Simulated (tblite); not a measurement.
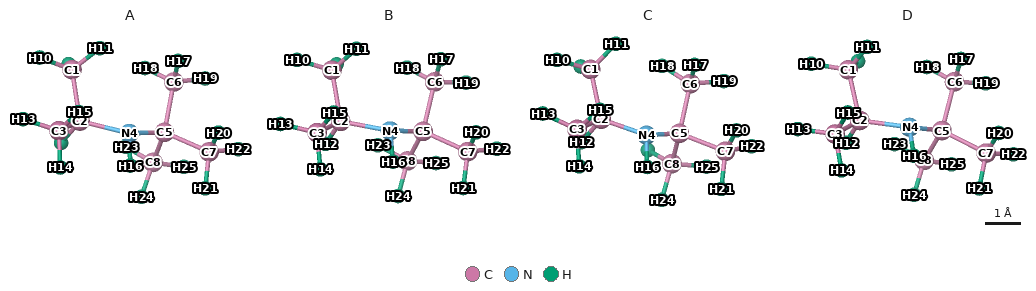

4 geometries from one relaxation of C7H17N, in shuffled order. A ball-and-stick model, seen at a tilt.

Theory: tblite 0.8.0, GFN2-xTB geometry optimisation, gas phase. 

> Put them in the order of the run, from the start to the converged end.

C, A, B, D. They are steps 0, 14, 32, 74, at +24.3 kcal/mol, +2.92 kcal/mol, +0.71 kcal/mol relative to the last. After 74 geometry steps the energy has fallen by 24.3 kcal/mol. The atom that moves furthest after the best rigid fit is an H atom (0.55 Å). By element the largest moves are H 0.55 Å, N 0.29 Å, C 0.22 Å. Among the contacts that change: C–N 1.383 → 1.458 Å, C–H 1.139 → 1.087 Å, C–C 1.495 → 1.538 Å, C–H 1.148 → 1.105 Å. Among the angles between lasting bonds that change: C–C–N 121.5° → 111.4°, H–C–H 116.4° → 108.3°, C–C–H 117.7° → 109.6°. Groups turn about C–C by about 20°.

Cost: the GFN2-xTB geometry optimisation behind this (25 atoms in its input) took 0.55 s (wall time) on one thread of Intel Xeon Platinum 8488C, with a peak memory of 0.18 GiB. The host was shared with other jobs, which can slow a run.
